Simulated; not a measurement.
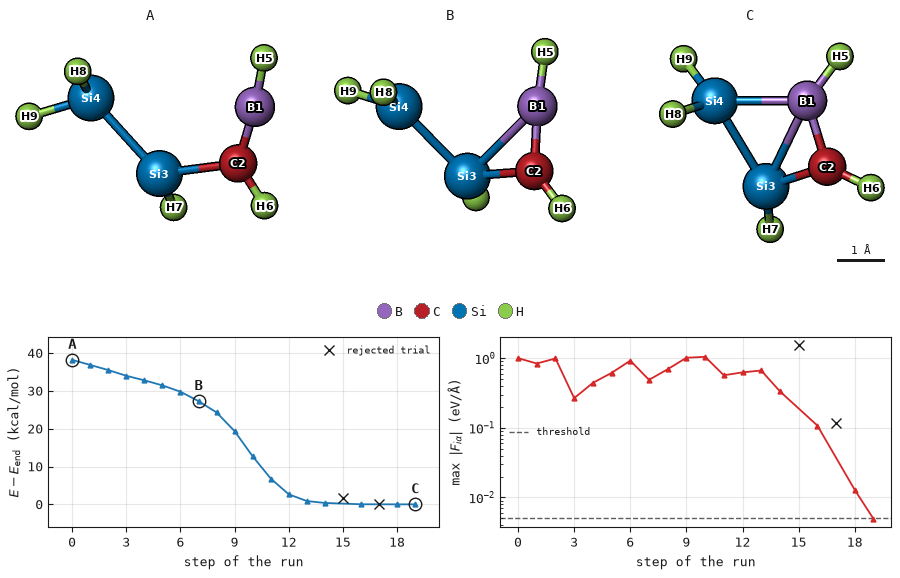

Frames of a relaxation of CH$_{5}$BSi$_{2}$, marked on the history of the run. A ball-and-stick model, seen at a tilt.

The calculation used RKS PBE0-D4/def2-TZVP. (force threshold 0.005 eV/Å; at most 200 steps)

What happens along the run?

Answer. The atom that moves furthest after the best rigid fit is H9 (1.72 Å). Largest moves by element: H 1.72 Å, B 1.12 Å, Si 0.75 Å, C 0.26 Å. Some distances before and after: B1–Si4 3.790 → 2.036 Å, B1–Si3 2.840 → 2.337 Å, C2–Si3 1.892 → 1.748 Å, B1–C2 1.378 → 1.494 Å. New bonds form: B1–Si4 (3.79 → 2.04 Å). Bond angles that change, for instance: C2–B1–H5 174.1° → 126.5°, C2–Si3–Si4 121.3° → 88.8°, B1–C2–Si3 119.8° → 91.9°. The energy falls by 38.2 kcal/mol in 17 accepted moves (19 points after the start). The largest force component goes from 1 to 0.0049 eV/Å. The line search rejected the trial steps at points 15, 17 of the run. Cost: 3.3 min on 2 threads of AMD EPYC 7571, on a shared host. From step 0 to 7: H5 moves most (0.82 Å), energy −10.9 kcal/mol. From step 7 to 19: H9 moves most (1.04 Å), energy −27.3 kcal/mol.
